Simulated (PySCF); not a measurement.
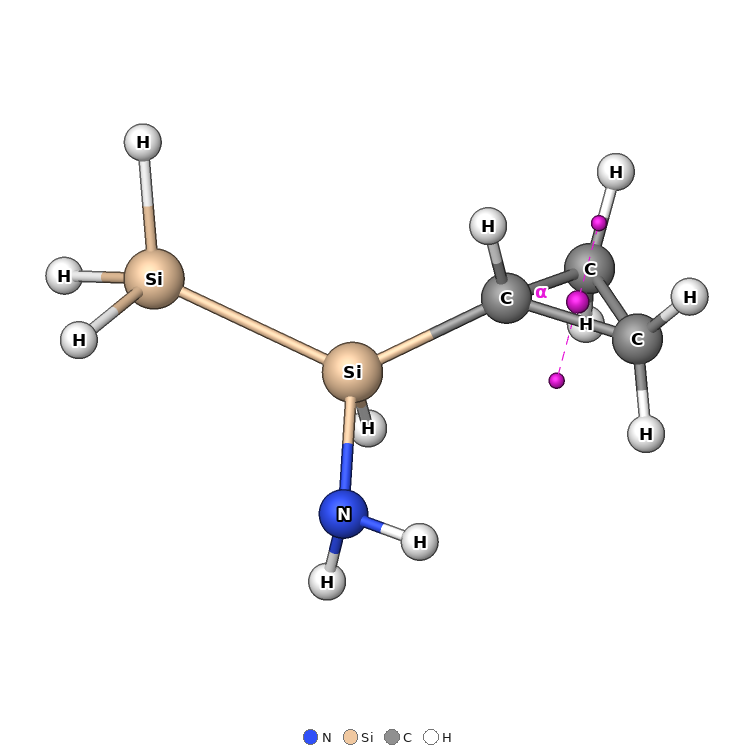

The small points mark where nucleus-independent chemical shifts (NICS) were computed: at the centre of each lettered ring and 1 Å above and below it. Geometry: a frame of a GFN2-xTB molecular-dynamics simulation, not a minimum. Level of theory: GIAO PBE0/pcSseg-1 NMR shielding, non-relativistic, gas phase (PySCF 2.14.0).

Give NICS(0), NICS(1) and the out-of-plane component NICS(1)zz for each ring (means of the two sides).

```csv
ring,members,NICS(0),NICS(1),NICS(1)zz
α,C3,−44.5,−8.0,−22.2
```

Values in ppm.

Cost: the PBE0/pcSseg-1 NMR shielding run behind this (17 atoms in its input) took 20 s of wall time on one thread (processor not recorded).
